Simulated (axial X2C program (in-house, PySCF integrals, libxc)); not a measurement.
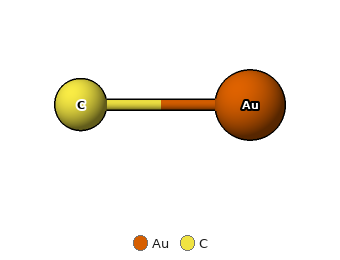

Figure 1. The molecule at the reference distance of 1.785 Å.

# AuC⁺: relativistic diatomic calculation

AuC⁺. The reference is closed-shell AuC⁺; the roots are vertical excitation energies. The distance is the PBE0 minimum at charge 1. Computed at this level: EOM-EE-CCSD, two-component X2C with atomic mean-field Coulomb and Gaunt terms, Au dyall-acv3z, C dyall-av3z (cores contracted) (axial X2C program (in-house, PySCF integrals, libxc)).

### Input
```
{"zs": [79, 6], "q": 1, "bas": ["dyall-acv3z", "dyall-av3z"], "r0": 1.88, "eom": "ee", "thr": -2.0, "nmax": 88}
```

The line is the task of a batch: nuclear charges, charge, bases, a first guess of the distance and further settings. This report covers the levels named above. The log is that of the reference distance 1.785 Å.

Launched within a batch (the task file carries these settings):
```bash
python <driver script> task.json out
```

### The program's output
```
two-component X2C + atomic mean field  HF
basis functions 245  fitting functions 1212  grid points 5076
iter        total energy     max residual
   1     -19048.777800274     1.13e+00
   2     -19048.825601533     1.88e-02
   3     -19048.830085386     2.37e-01
   4     -19048.834876881     6.23e-02
   5     -19048.835564231     7.26e-03
   6     -19048.835676856     9.57e-03
   7     -19048.835709984     2.10e-03
   8     -19048.835735315     3.10e-03
   9     -19048.835780326     8.41e-03
  10     -19048.835819254     7.53e-03
  11     -19048.835842167     2.82e-03
  12     -19048.835848235     2.17e-04
  13     -19048.835849270     5.81e-04
  14     -19048.835849412     2.29e-04
  15     -19048.835849430     1.38e-05
  16     -19048.835849432     1.45e-05
  17     -19048.835849432     7.51e-06
  18     -19048.835849432     5.15e-07
converged
one-electron -26352.32101707  Coulomb 7549.56127951  exact exchange -368.91975714  xc functional 0.00000000  nuclear repulsion 140.52100727  atomic mean-field constant -17.67736199
correlated 14  virtual 316  natural virtual 88  E(MP2) -0.514608546  MP2 remainder -0.094510749
iter   CCSD correlation   residual
   1     -0.385156522   2.33e-01
   2     -0.404627054   1.33e-01
   3     -0.414891222   6.24e-02
   4     -0.416821358   3.20e-02
   5     -0.417696944   1.61e-02
   6     -0.418049902   7.78e-03
   7     -0.418129595   5.21e-03
   8     -0.418163057   4.19e-03
   9     -0.418243308   3.63e-03
  10     -0.418343233   2.66e-03
  11     -0.418327364   1.45e-03
  12     -0.418363253   8.39e-04
  13     -0.418344877   4.74e-04
  14     -0.418341669   2.29e-04
  15     -0.418340368   1.24e-04
  16     -0.418339976   6.69e-05
  17     -0.418340025   2.97e-05
  18     -0.418340398   1.74e-05
  19     -0.418340134   1.31e-05
  20     -0.418340337   1.09e-05
  21     -0.418340151   9.31e-06
  22     -0.418340086   7.65e-06
  23     -0.418340003   5.85e-06
  24     -0.418339908   3.83e-06
  25     -0.418339845   2.13e-06
  26     -0.418339829   1.17e-06
(T) -0.019473265649837996  T1 0.0848  D1 0.1924  max T2 0.065
EOM-EE-CCSD roots
2*Omega      energy/Eh   energy/eV  one-particle weight
    0       0.02840668      0.7730      0.952
    0       0.03010595      0.8192      0.951
    0       0.13919676      3.7877      0.936
    0       0.15372132      4.1830      0.886
    0       0.15778201      4.2935      0.880
    2       0.03213220      0.8744      0.952
    2       0.06846755      1.8631      0.937
    2       0.14062119      3.8265      0.934
    2       0.15640304      4.2559      0.885
    4       0.03703316      1.0077      0.952
    4       0.15283985      4.1590      0.890
    4       0.16719000      4.5495      0.881
    6       0.15780098      4.2940      0.886
```

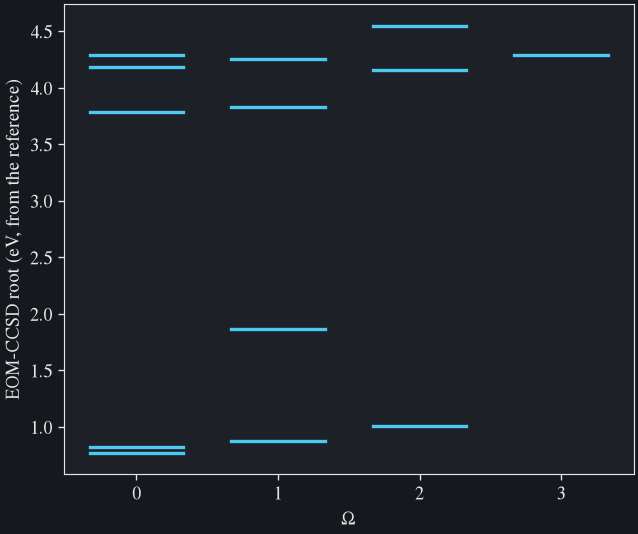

Figure 2. EOM-CCSD roots by Ω at 1.78 Å. The lowest has Ω = 0 and lies at 0.773 eV, with one-particle weight 0.95.

### Results in brief

- outcome: converged
- HF energy of the reference AuC⁺: −19048.83585 hartree
- MP2 energy of the reference AuC⁺: −19049.35046 hartree
- CCSD energy of the reference AuC⁺ (with the MP2 share of the virtual spinors left out of the coupled-cluster step): −19049.34870 hartree
- CCSD(T) energy of the reference AuC⁺: −19049.36817 hartree
- T1 diagnostic (spinor form; for a closed shell √2 times the usual value): 0.085
- hardware: 1 thread of Intel Xeon (Granite Rapids), 16 GiB of memory available, shared host
- wall time: 52 s
- peak memory: 0.9 GiB
